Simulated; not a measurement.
# Layer-resolved density of states of C/Mo(100)

The density of states of C/Mo(100), projected onto the atoms of each layer (PBE, 6 × 6 k-points in the plane). Symbols along the top name the layers, the dashed line is the Fermi level. The brightest or darkest 1 % of values share one colour.

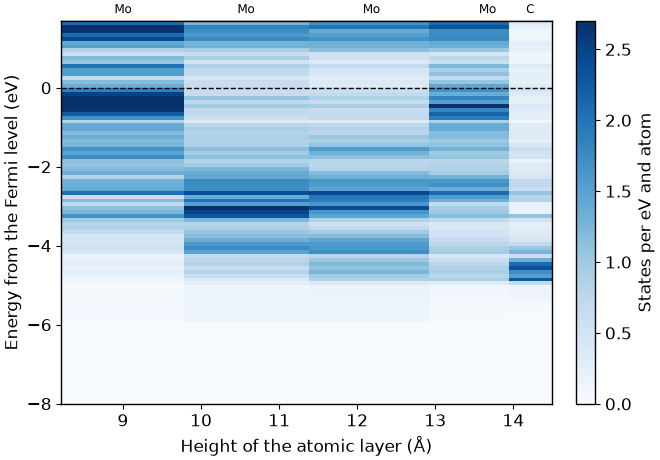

The filled C states in this window gather around −4.5 eV: 51 % of them lie within 0.75 eV of it. Within 1 eV of the Fermi level the Mo layer at 9.0 Å has the most states, 1.78 per eV and atom, and the C layer at 14.2 Å (one atom a cell, where full layers have four) the fewest, 0.26. There is one C atom to 39.7 Å² of surface. C sits on the upper face alone, in hollows; whether it would rather sit elsewhere isn't told here. The lower face is bare. Only some of the empty bands were computed, so the map stops below the last of them and may lack states near its top.

Measured cost: 3.8 min on 4 threads of Arm Neoverse V1, shared host (relaxation of atoms and DOS, PBE, Mo16C, 17 atoms, k-mesh 6×6×1, cutoff 420 eV).
